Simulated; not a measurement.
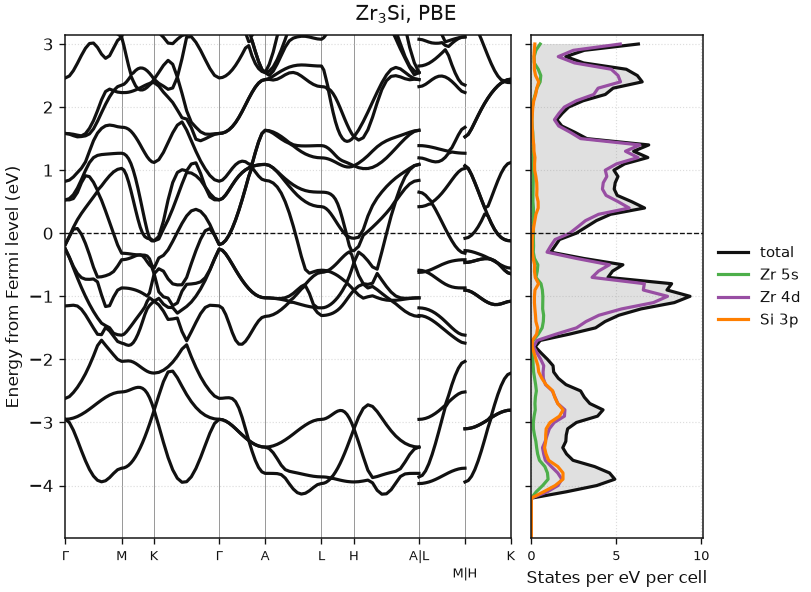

Band structure and density of states. Energies are counted from the Fermi level. The partial curves are projected on Löwdin-orthogonalised atomic shells.

**What lattice type does the k path imply?**

A hexagonal (primitive) lattice: the path Γ–M–K–Γ–A–L–H–A|L–M|H–K runs through the special points of its Brillouin zone.

The input:

```
crystal:
  lattice:
    - [4.7673972146, 0.0, 0.0]
    - [-2.3836986073, 4.1286870978, 0.0]
    - [0.0, 0.0, 5.0524586278]
  atoms:
    - { symbol: Zr, position: [0.0, 0.0, 0.5762692043] }
    - { symbol: Zr, position: [0.3333333333, 0.6666666667, 0.1416635172] }
    - { symbol: Zr, position: [0.6666666667, 0.3333333333, 0.1416635172] }
    - { symbol: Si, position: [0.0, 0.0, 0.0747360214] }
basis:
  ecutwfc: 420
kpoints:
  mp_grid: { grid: [12, 12, 10] }
  band_path:
    path:
      - [[0.0, 0.0, 0.0], [0.5, 0.0, 0.0], [0.33333333, 0.33333333, 0.0], [0.0, 0.0, 0.0], [0.0, 0.0, 0.5], [0.5, 0.0, 0.5], [0.33333333, 0.33333333, 0.5], [0.0, 0.0, 0.5]]
      - [[0.5, 0.0, 0.5], [0.5, 0.0, 0.0]]
      - [[0.33333333, 0.33333333, 0.5], [0.33333333, 0.33333333, 0.0]]
    npoints: 14
hamiltonian:
  xc: pbe
scf:
  occupations: { method: gaussian, width: 0.1 }
  n_extra_bands: 10
output:
  forces: true
  stress: true
  eigenvalues: true
  populations: true
  dos: { projected: true, de: 0.02, nscf_kmesh: { grid: [15, 15, 12] } }
  bader: true
  write_density: true
  write_potential: true
  elf: true
  volumetric_format: npy
```

Run as:
```bash
dft run input.yaml --threads 1 --pin off --max-ram 2560MiB --backend cpu --events-out ev --progress --plain --runs-dir out
```

**Metal, semiconductor or insulator?**

A metal: 4 bands cross the Fermi level along this path.

**What is the density of states at the Fermi level?**

The density of states at the Fermi level isn't well fixed here: it changes fast, and within 0.3 eV it runs from 1.1 to 4.7 per eV and cell.

**On which lines of the path do bands cross the Fermi level?**

Bands cross the Fermi level on every line of the path.

**Which levels at M lie nearest to the Fermi level?**

At M the nearest levels lie 0.32 eV below and 1.03 eV above the Fermi level.

The structure is an invented one, so it need not be a known or stable phase.

The PBE single point behind this (4 atoms in its input) took 3.7 min (wall time) on one thread of Intel Xeon at 2.5 GHz (Skylake/Cascade Lake), with a peak memory of 0.65 GiB. The host was shared, so the time is rough. The program was a development build.
